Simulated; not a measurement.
# Simulated STM of Ta(331)

Wanted: filled- and empty-state images of Ta(331).

Method: plane-wave DFT, PBE-D3(BJ), built-in PAW, in the first sound run; inputs show where later runs differ.

### Step 1. The starting structure

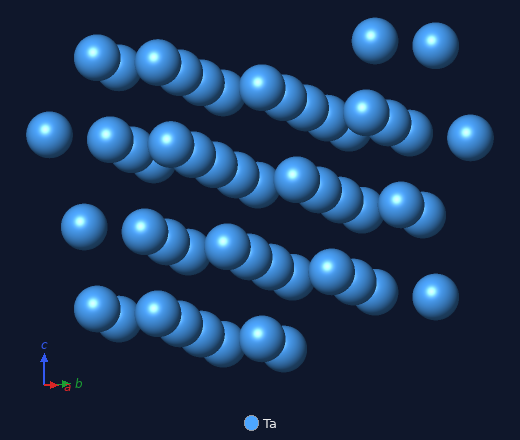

The cell as given, from the side, with the c axis up (tantalum blue). 2×1×1 cells are drawn. Some periodic images of atoms are drawn too.

The cell holds 24 atoms: 24 Ta. Cell: a = 4.681 Å, b = 10.467 Å, c = 25.733 Å, α = 90.0°, β = 90.0°, γ = 102.9°. Vacuum lies along c.

### Step 2. Relaxing the slab

The structure is relaxed first, because levels and dipoles at a surface follow the positions of the outer atoms.

Input file input.yaml:

```yaml
crystal:
  lattice:
    - [4.68104689, 0.0, 0.0]
    - [-2.34052345, 10.20210517, 0.0]
    - [0.0, 0.0, 25.7327099098]
  atoms:
    - { symbol: Ta, position: [0.26315789, 0.52631579, 0.3303188832] }
    - { symbol: Ta, position: [0.68421053, 0.36842105, 0.345073763] }
    - { symbol: Ta, position: [0.10526316, 0.21052632, 0.3598286427] }
    - { symbol: Ta, position: [0.52631579, 0.05263158, 0.3745835224] }
    - { symbol: Ta, position: [0.94736842, 0.89473684, 0.3893384021] }
    - { symbol: Ta, position: [0.36842105, 0.73684211, 0.4040932818] }
    - { symbol: Ta, position: [0.78947368, 0.57894737, 0.4188481615] }
    - { symbol: Ta, position: [0.21052632, 0.42105263, 0.4336030413] }
    - { symbol: Ta, position: [0.63157895, 0.26315789, 0.448357921] }
    - { symbol: Ta, position: [0.05263158, 0.10526316, 0.4631128007] }
    - { symbol: Ta, position: [0.47368421, 0.94736842, 0.4778676804] }
    - { symbol: Ta, position: [0.89473684, 0.78947368, 0.4926225601] }
    - { symbol: Ta, position: [0.31578947, 0.63157895, 0.5073774399] }
    - { symbol: Ta, position: [0.73684211, 0.47368421, 0.5221323196] }
    - { symbol: Ta, position: [0.15789474, 0.31578947, 0.5368871993] }
    - { symbol: Ta, position: [0.57894737, 0.15789474, 0.551642079] }
    - { symbol: Ta, position: [0.0, 0.0, 0.5663969587] }
    - { symbol: Ta, position: [0.42105263, 0.84210526, 0.5811518385] }
    - { symbol: Ta, position: [0.84210526, 0.68421053, 0.5959067182] }
    - { symbol: Ta, position: [0.26315789, 0.52631579, 0.6106615979] }
    - { symbol: Ta, position: [0.68421053, 0.36842105, 0.6254164776] }
    - { symbol: Ta, position: [0.10526316, 0.21052632, 0.6401713573] }
    - { symbol: Ta, position: [0.52631579, 0.05263158, 0.654926237] }
    - { symbol: Ta, position: [0.94736842, 0.89473684, 0.6696811168] }
kpoints:
  mp_grid: { grid: [6, 3, 1] }
hamiltonian:
  xc: pbe
  dispersion: d3bj
scf:
  occupations: { method: fermi_dirac, width: 0.1 }
  convergence: { dr2_threshold: 1.0e-08 }
efield:
  axis: 3
  dipole_correction: true
  ramp_position: 0.97
  ramp_width: 0.06
relax:
  f_tol: 0.015
  max_steps: 90
  constraints: [{ sites: [0, 1, 2, 3, 4, 5, 6, 7] }]
output:
  write_potential: true
  write_density: true
  volumetric_format: npy
```

Started as:

```
$ dft run input.yaml --threads 4 --pin off --max-ram 12288MiB --backend cpu --events-out ev --progress --plain --runs-dir out
```

Numbers of over 12 decimals in the logs are rounded to 6 here.

The log of the run:

```text
Warning: crystal.symmetry: narrowed to the stabiliser of the k-point mesh — unitary ops 2 → 1; excluded 1 operation that carries a point of the 6×3×1 mesh (shift [0, 0, 0]) off the mesh (the run samples exactly the mesh kpoints.mp_grid names, as under crystal.symmetry.detect: false, and its converged state has the mesh's symmetry, not the crystal's; ε∞, the Born charges and the force constants of a linear response (`dielectric:` by the response, `phonons.method: dfpt`) are averaged over those of the crystal's operations that the state keeps within a tolerance, where `mesh_tensors`, `unaveraged_element` or `gamma_mean_max_change_ev_ang2` stands beside them; [rest of the remark cut]
Engine: dft, aarch64-unknown-linux-gnu
Pseudopotentials: kind: paw
Pseudopotential: Ta, paw, valence charge 13, recommended cutoff 420 eV (normal), Ta.paw
Functional definition: PBE
  parameter kappa = 0.804
  parameter beta = 0.066725
  exchange = pbe_x(kappa = kappa, mu = beta*pi^2/3)
  correlation = pbe_c(beta = beta)
Crystal: 24 atoms, lattice volume = 1228.905 Å³
Basis set: ecut = 420 eV, 24031 PW (Γ), exchange–correlation on 64×144×360 points (8 copies of the dense FFT grid, shifted against one another)
Bands: 188, of which v1, the nominal top of the filled ones, is band 156 counted from 1 (155 counted from 0)
Symmetry: 1 space group operations
k-points: 10 of 18 (time reversal used)
Non-local potential: Ta, projectors of the file, l = 0: 3, l = 1: 2, l = 2: 2, l = 3: 1
PAW form: soft (Blöchl's): semilocal exchange-correlation on the pseudo side does not see the compensation charge
PAW one-centre angular grid: Ta, 590 points (default); XC on 64 Gauss nodes
Initial density: superposition of atomic densities (neutral atoms: chi_scale 0, normalization atom), corrected by the library's trained network
Initial wavefunctions: pseudopotential atomic-orbital guess
Functional: x = pbe(κ = 0.804, μ = 0.219515), c = pbe(β = 0.066725)
SCF iter   1: F=—  HF=-238369.367337 eV  |F-HF|=—  |Δ(HF+E_count)|=         —  Δρ=4.58e-3  dr2=3.45e0  ethr=1.77e-3  p=0.000 e·Å  D=2.56e-11 V/Å  ΔV_dip=-0.00 eV  dr2_dipole=5.19e-7  V_vac-E_F(+/−)=4.49/4.49 eV  ⟨swp⟩=13.0  Hψ=10000  notcnv=0
efield: sawtooth ramp at fractional position 0.9700 (set: `efield.ramp_position`, or a place that a band, a saddle search or an elastic batch's reference lends), width 0.0600; the density the first Hamiltonian is built on has a dipole p = 0.000 e·Å; the dipole correction subtracts the counter field D = 2.56e-11 V/Å, which shifts the + side's vacuum level by -0.00 eV against the − side's; the planar-averaged density in the ramp window peaks in size at 1.2e-5 e/Å³
preconditioner: auto → LDOS  [metal: Δε(μ)=0.018 eV  Ē_g=3.485 eV  σ=0.100 eV  W_gap=0.04  n_scr=222 (ndim 8)  ℏωp=11.6 eV  f_vac=0.555  D(μ)=30.93/eV (n_scr^D=214)  β→1.0]
SCF iter   2: F=—  HF=-238369.243542 eV  |F-HF|=—  |Δ(HF+E_count)|=   1.24e-1  Δρ=1.58e-3  dr2=1.28e-1  ethr=1.11e-3  p=-0.000 e·Å  D=-1.60e-5 V/Å  ΔV_dip=0.00 eV  dr2_dipole=1.36e-6  V_vac-E_F(+/−)=4.15/4.15 eV  ⟨swp⟩=3.1  Hψ=2490  notcnv=0
SCF iter   3: F=—  HF=-238369.245482 eV  |F-HF|=—  |Δ(HF+E_count)|=   1.94e-3  Δρ=4.07e-4  dr2=1.02e-2  ethr=4.11e-5  p=-0.000 e·Å  D=-4.47e-6 V/Å  ΔV_dip=0.00 eV  dr2_dipole=8.18e-7  V_vac-E_F(+/−)=4.17/4.17 eV  ⟨swp⟩=2.0  Hψ=2355  notcnv=0
SCF iter   4: F=—  HF=-238369.245605 eV  |F-HF|=—  |Δ(HF+E_count)|=   1.23e-4  Δρ=1.36e-4  dr2=6.32e-4  ethr=3.28e-6  p=0.000 e·Å  D=4.21e-6 V/Å  ΔV_dip=-0.00 eV  dr2_dipole=1.11e-7  V_vac-E_F(+/−)=4.14/4.14 eV  ⟨swp⟩=2.0  Hψ=2492  notcnv=0
SCF iter   5: F=—  HF=-238369.245665 eV  |F-HF|=—  |Δ(HF+E_count)|=   6.06e-5  Δρ=4.30e-5  dr2=7.01e-5  ethr=2.02e-7  p=-0.000 e·Å  D=-2.69e-6 V/Å  ΔV_dip=0.00 eV  dr2_dipole=8.11e-9  V_vac-E_F(+/−)=4.14/4.14 eV  ⟨swp⟩=2.8  Hψ=2629  notcnv=0
SCF iter   6: F=—  HF=-238369.245686 eV  |F-HF|=—  |Δ(HF+E_count)|=   2.07e-5  Δρ=1.58e-5  dr2=7.33e-6  ethr=2.25e-8  p=0.000 e·Å  D=8.15e-7 V/Å  ΔV_dip=-0.00 eV  dr2_dipole=2.28e-9  V_vac-E_F(+/−)=4.13/4.13 eV  ⟨swp⟩=3.1  Hψ=4189  notcnv=0
SCF iter   7: F=—  HF=-238369.246261 eV  |F-HF|=—  |Δ(HF+E_count)|=   5.75e-4  Δρ=3.88e-6  dr2=4.41e-7  ethr=2.35e-9  p=-0.000 e·Å  D=-3.37e-7 V/Å  ΔV_dip=0.00 eV  dr2_dipole=2.60e-10  V_vac-E_F(+/−)=4.13/4.13 eV  ⟨swp⟩=2.0  Hψ=2720  notcnv=0
SCF iter   8: F=—  HF=-238369.246261 eV  |F-HF|=—  |Δ(HF+E_count)|=   3.99e-7  Δρ=1.48e-6  dr2=5.46e-8  ethr=1.41e-10  p=0.000 e·Å  D=7.53e-9 V/Å  ΔV_dip=-0.00 eV  dr2_dipole=3.49e-12  V_vac-E_F(+/−)=4.13/4.13 eV  ⟨swp⟩=2.2  Hψ=3318  notcnv=0
SCF iter   9: F=-238369.246261 eV  HF=-238369.246261 eV  |F-HF|=1.20e-8  |Δ(HF+E_count)|=   6.72e-8  Δρ=4.81e-7  dr2=5.26e-9  ethr=3.21e-12  p=-0.000 e·Å  D=-5.27e-8 V/Å  ΔV_dip=0.00 eV  dr2_dipole=4.17e-14  V_vac-E_F(+/−)=4.13/4.13 eV  ⟨swp⟩=11.2  Hψ=13828  notcnv=0
SCF 1 converged in 9 iterations: F = -238369.246261 eV  dr2 = 5.26e-9
  greatest PAW one-centre occupation: 1.000 electrons in one spin orbital (limit 2), on the Ta atom at site 5 (counted from 0), in its partial waves of l = 0
relax step   1: F+E_penalty+E_count = -238369.24626133 eV  Δ(F+E_penalty+E_count) = +0.000e0 eV  max|allowed force component| = 1.943e0 eV/Å  Δτ_max = 0.0000 Å  (9 SCF iters, accepted)
Initial density: handed on by an earlier stage of this run
Initial wavefunctions: those handed on with the density
iter 1 solved again at ethr=3.80e-4 eV; its pass at ethr=3.10e-3 eV (dr2=1.19e0 eV) is discarded
SCF iter   1: F=—  HF=-238369.829745 eV  |F-HF|=—  |Δ(HF+E_count)|=         —  Δρ=5.42e-3  dr2=1.38e0  ethr=3.80e-4  p=-0.000 e·Å  D=-1.74e-7 V/Å  ΔV_dip=0.00 eV  dr2_dipole=7.07e-2  V_vac-E_F(+/−)=4.15/4.15 eV  ⟨swp⟩=1.7  Hψ=5900  notcnv=0
efield: sawtooth ramp at fractional position 0.9700 (set: `efield.ramp_position`, or a place that a band, a saddle search or an elastic batch's reference lends), width 0.0600; the density the first Hamiltonian is built on has a dipole p = -0.000 e·Å; the dipole correction subtracts the counter field D = -1.74e-7 V/Å, which shifts the + side's vacuum level by +0.00 eV against the − side's; the planar-averaged density in the ramp window peaks in size at 1.4e-6 e/Å³
eigensolver tolerance schedule calibrated: the retry pair's looser diagonalisation under-reported the residual by θ = 0.14 (0.15/decade); ethr = c·dr2/N_el runs at the constant in force after the calibration composes with the one it found (an armed cap, an earlier calibration), c = 4.3e-2
[...]
preconditioner: auto → LDOS  [metal: Δε(μ)=0.005 eV  Ē_g=3.564 eV  σ=0.100 eV  W_gap=0.01  n_scr=222 (ndim 8)  ℏωp=11.6 eV  f_vac=0.566  D(μ)=28.79/eV (n_scr^D=198)  β→1.0]
SCF iter   2: F=—  HF=-238369.939203 eV  |F-HF|=—  |Δ(HF+E_count)|=   5.80e-5  Δρ=3.99e-5  dr2=5.35e-5  ethr=5.16e-7  p=-0.038 e·Å  D=-5.59e-3 V/Å  ΔV_dip=0.14 eV  dr2_dipole=6.49e-7  V_vac-E_F(+/−)=4.27/4.13 eV  ⟨swp⟩=1.7  Hψ=2196  notcnv=0
SCF iter   3: F=—  HF=-238369.939206 eV  |F-HF|=—  |Δ(HF+E_count)|=   3.59e-6  Δρ=2.00e-5  dr2=1.87e-5  ethr=1.71e-8  p=-0.038 e·Å  D=-5.56e-3 V/Å  ΔV_dip=0.14 eV  dr2_dipole=9.91e-9  V_vac-E_F(+/−)=4.27/4.13 eV  ⟨swp⟩=3.0  Hψ=3707  notcnv=0
SCF iter   4: F=—  HF=-238369.939780 eV  |F-HF|=—  |Δ(HF+E_count)|=   5.74e-4  Δρ=5.01e-6  dr2=1.42e-6  ethr=6.00e-9  p=-0.038 e·Å  D=-5.56e-3 V/Å  ΔV_dip=0.14 eV  dr2_dipole=3.86e-9  V_vac-E_F(+/−)=4.27/4.13 eV  ⟨swp⟩=2.0  Hψ=2572  notcnv=0
SCF iter   5: F=—  HF=-238369.939780 eV  |F-HF|=—  |Δ(HF+E_count)|=   2.34e-7  Δρ=1.31e-6  dr2=5.87e-8  ethr=4.55e-10  p=-0.038 e·Å  D=-5.55e-3 V/Å  ΔV_dip=0.14 eV  dr2_dipole=1.53e-10  V_vac-E_F(+/−)=4.27/4.13 eV  ⟨swp⟩=2.0  Hψ=2589  notcnv=0
SCF iter   6: F=-238369.939780 eV  HF=-238369.939780 eV  |F-HF|=7.04e-9  |Δ(HF+E_count)|=   6.32e-8  Δρ=4.05e-7  dr2=5.09e-9  ethr=3.21e-12  p=-0.038 e·Å  D=-5.55e-3 V/Å  ΔV_dip=0.14 eV  dr2_dipole=2.75e-10  V_vac-E_F(+/−)=4.27/4.13 eV  ⟨swp⟩=11.0  Hψ=14500  notcnv=0
SCF 6 converged in 6 iterations: F = -238369.939780 eV  dr2 = 5.09e-9
relax step   6: F+E_penalty+E_count = -238369.93978038 eV  Δ(F+E_penalty+E_count) = -1.268e-4 eV  max|allowed force component| = 3.829e-3 eV/Å  Δτ_max = 0.0027 Å  (6 SCF iters, accepted)
NSCF: frozen V_eff on 10 k-points
the band table was solved once a step of the walk had ended and its energy, with any forces and stress, was formed, with the checks that follow a solve (7474 applications of the Hamiltonian). They found nothing against the state; the energy, forces and stress were not computed again (output.eigenvalues in the input reference)
WARN: The output density's exchange-correlation potential varies sharply where the density is thin. Do not read a vacuum level from v_tot or v_xc, or from such a field of the output density. On a cell that repeats whose density bears no net charge and no dipole along the vacuum's axis use v_es (v_loc + v_h of the components); under efield.dipole_correction with no amplitude use v_es + v_field, which holds any externa [...]
SCF converged after 6 iterations
Free energy (F): -238369.939780 eV
Harris-Foulkes:  -238369.939780 eV  (|F-HF|=7.04e-9)
Internal energy: -238368.969863 eV  (E = F + TS)
E sigma→0 (E₀):  -238369.454822 eV
Entropy (-TS):   -0.969917 eV (-40.413 meV/atom)
Fermi energy:    3.983333 eV
Dipole field:    D = -0.005538 V/Å  (p = -0.037614 e·Å, saw-weighted, corrected)
Work function:   Φ+ = 4.2713 eV   Φ− = 4.1287 eV
Levels:          The Fermi level and band energies are counted from a zero that moves with the ramp; work functions are not
--- Per-component energies (eV) ---
  E_band       = -7095.671793
  E_kinetic    = 8756.627769
  E_local      = -352490.388747  (includes V_loc(G=0)·N_el)
  E_nonlocal   = 363.015555
  E_hartree    = 171926.477282
  E_xc         = -5222.887558
  E_vxc        = -4870.201304  (∫ρ·V_xc dr)
  E_paw        = -201517.443550  (= ΣΔE_a)
  E_vpaw       = -2707.515488  (= ΣTr[D̂ρ^β])
  E_aug_tail   = 0.003522  (compensation charges beyond the density's cutoff)
  E_efield     = 0.000104  (sawtooth field / dipole correction)
  E_vefield    = -0.158300  (∫n·V_field dr)
  E_ewald      = 139826.875371
  E_disp       = -11.249611  (pairwise vdW)
  E_smearing   = -0.969917  (= −TS)
  E_closure    = 0.000000  (closes the sum)
  Σ components = -238369.939780   (vs F -238369.939780, Δ=0.00e0)
--- Forces (eV/Å), atoms counted from 1 ---
  atom   1  Ta     0.00254037    -0.61419817     1.98631711
  atom   2  Ta     0.00624468    -0.13424467     0.43035639
  atom   3  Ta    -0.00212986     0.81050032    -0.03971635
  atom   4  Ta    -0.00105749    -0.13446097     0.29752003
  atom   5  Ta     0.00080044     0.01656677     0.01822304
  atom   6  Ta     0.00169770    -0.10599360    -0.29335122
  atom   7  Ta    -0.00909980    -0.07123494    -1.28754339
  atom   8  Ta     0.00097193     0.23502512    -1.11004152
  atom   9  Ta     0.00001521     0.00091536    -0.00010778
  atom  10  Ta     0.00001288    -0.00094353    -0.00029719
  atom  11  Ta     0.00001947    -0.00149353    -0.00009063
  atom  12  Ta     0.00008168     0.00017348     0.00212934
  atom  13  Ta    -0.00006604     0.00118951    -0.00085090
  atom  14  Ta     0.00007236     0.00350013    -0.00032699
  atom  15  Ta     0.00005264     0.00044240    -0.00100803
  atom  16  Ta    -0.00004873    -0.00382904     0.00000756
  atom  17  Ta     0.00005803     0.00050236    -0.00143239
  atom  18  Ta     0.00022442     0.00131958     0.00151696
  atom  19  Ta     0.00005604     0.00238378     0.00015030
  atom  20  Ta     0.00043955     0.00041312    -0.00108477
  atom  21  Ta    -0.00018423     0.00009049    -0.00027781
  atom  22  Ta     0.00007311    -0.00200406     0.00131422
  atom  23  Ta     0.00022636    -0.00279745    -0.00151995
  atom  24  Ta    -0.00099888    -0.00182203     0.00010035
  max |Σ_I F_I| component: 1.36e-5 eV/Å
--- Band table (eV; the first three rows and the last of 10) ---
  k-point 0: bands = [... 152 lower, 3.7469, 3.7513, 3.8776, 4.1137, 4.1284, 4.1657, 4.2854, 4.3531, ... 28 higher]
  k-point 1: bands = [... 152 lower, 3.7267, 3.7797, 3.8866, 4.0459, 4.1639, 4.2059, 4.2619, 4.2819, ... 28 higher]
  k-point 2: bands = [... 152 lower, 3.8212, 3.8557, 3.9078, 4.0066, 4.0968, 4.1052, 4.2524, 4.3293, ... 28 higher]
  k-point 9: bands = [... 152 lower, 3.6163, 3.7176, 3.7652, 3.8427, 3.8932, 4.0036, 4.0951, 4.2003, ... 28 higher]
--- Relaxed structure (6 steps of the walk, 6 accepted, 0 SCFs on fresh bases) ---
  F+E_penalty+E_count = -238369.93978038 eV   max|allowed force component| = 3.829e-3 eV/Å
  atoms:
    - { symbol: Ta, position: [0.263158, 0.526316, 0.330319] }
    - { symbol: Ta, position: [0.684211, 0.368421, 0.345074] }
    - { symbol: Ta, position: [0.105263, 0.210526, 0.359829] }
    - { symbol: Ta, position: [0.526316, 0.052632, 0.374584] }
    - { symbol: Ta, position: [0.947368, 0.894737, 0.389338] }
    - { symbol: Ta, position: [0.368421, 0.736842, 0.404093] }
    - { symbol: Ta, position: [0.789474, 0.57894737, 0.418848] }
    - { symbol: Ta, position: [0.210526, 0.42105263, 0.433603] }
    - { symbol: Ta, position: [0.631836, 0.263826, 0.445073] }
    - { symbol: Ta, position: [0.051637, 0.103406, 0.459041] }
    - { symbol: Ta, position: [0.471641, 0.943122, 0.474271] }
    - { symbol: Ta, position: [0.893759, 0.787430, 0.490317] }
    - { symbol: Ta, position: [0.315417, 0.630840, 0.505146] }
    - { symbol: Ta, position: [0.736699, 0.473389, 0.519259] }
    - { symbol: Ta, position: [0.157187, 0.314237, 0.533705] }
    - { symbol: Ta, position: [0.577605, 0.155339, 0.545924] }
    - { symbol: Ta, position: [-0.000763441, -0.00135407, 0.559456] }
    - { symbol: Ta, position: [0.419173, 0.837924, 0.581794] }
    - { symbol: Ta, position: [0.838019, 0.675686, 0.591901] }
    - { symbol: Ta, position: [0.261852, 0.523959, 0.605021] }
    - { symbol: Ta, position: [0.682813, 0.366367, 0.616845] }
    - { symbol: Ta, position: [0.101497, 0.203478, 0.631800] }
    - { symbol: Ta, position: [0.529202, 0.059002, 0.645328] }
    - { symbol: Ta, position: [0.949878, 0.901352, 0.653879] }
```

Wall time 9.5 min (4 threads of Arm Neoverse V1, shared host); peak memory 4.6 GiB; 38 min of CPU time.

The steps of the relaxation:

```tsv
step	energy less that of the first step (eV)	largest force component (eV/Å)
1	0.0000	1.9433
2	-0.4427	0.6784
3	-0.6710	0.2343
4	-0.6921	0.1004
5	-0.6934	0.0229
6	-0.6935	0.0038
```

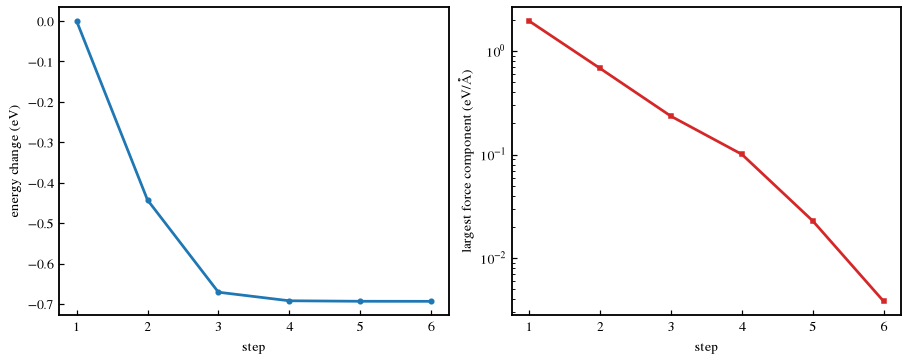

Energy and largest force along the relaxation.

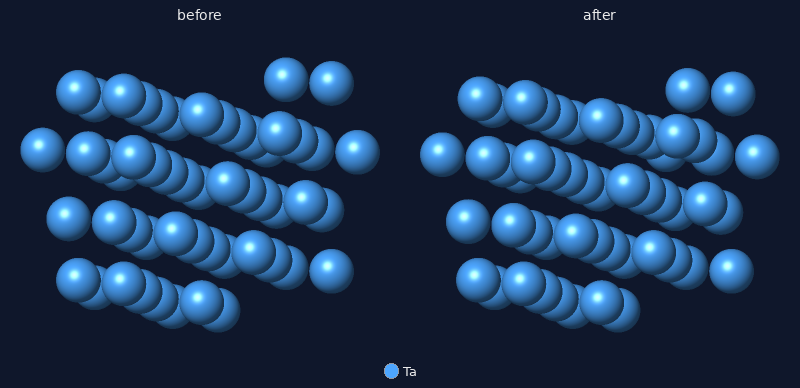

The structure before and after the relaxation, drawn at the same scale.

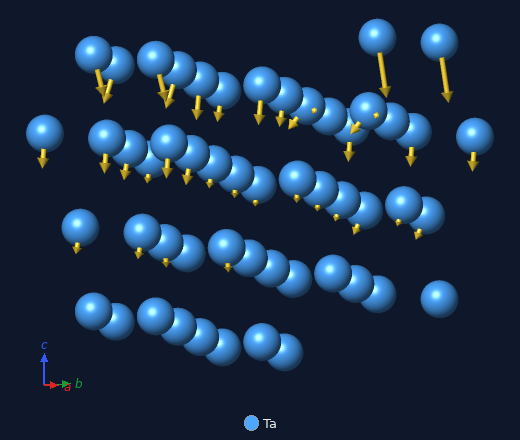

Displacements in the relaxation, exaggerated; the longest in the cell stands for 0.41 Å. 2×1×1 cells are drawn. Some periodic images of atoms are drawn too.

The atoms that moved most (Å):

```tsv
atom	dx	dy	dz	length
Ta24	-0.004	0.067	-0.407	0.412
Ta23	-0.001	0.065	-0.247	0.255
Ta22	-0.001	-0.072	-0.215	0.227
Ta21	-0.002	-0.021	-0.221	0.222
Ta17	0.000	-0.014	-0.179	0.179
Ta16	0.000	-0.026	-0.147	0.149
Ta20	-0.001	-0.024	-0.145	0.147
Ta19	0.001	-0.087	-0.103	0.135
```

Numbers from this step:

| Quantity | Value |
| --- | --- |
| energy at zero smearing | -238369.4548 eV |
| work function, upper face | 4.271 eV |
| work function, lower face | 4.129 eV |
| dipole along the normal | -0.03761 e·Å |
| step between the vacuum levels | 0.1425 eV |

The relaxation took 6 steps and lowered the energy by 0.69 eV; the largest force on the free atoms ends at 0.0038 eV/Å.

The work function of the upper face is 4.27 eV.

(Part 1 of 3 ends here.)

[Logs are printed without paths, hosts, clocks, repeated set-up lines and the standing remarks that a program may print on its own settings, such as how far it seeks lower states.]

[Hosts, paths, dates, database ids (printed as entryN), source tags and the programs' standing remarks are cut or masked in the printed files.]
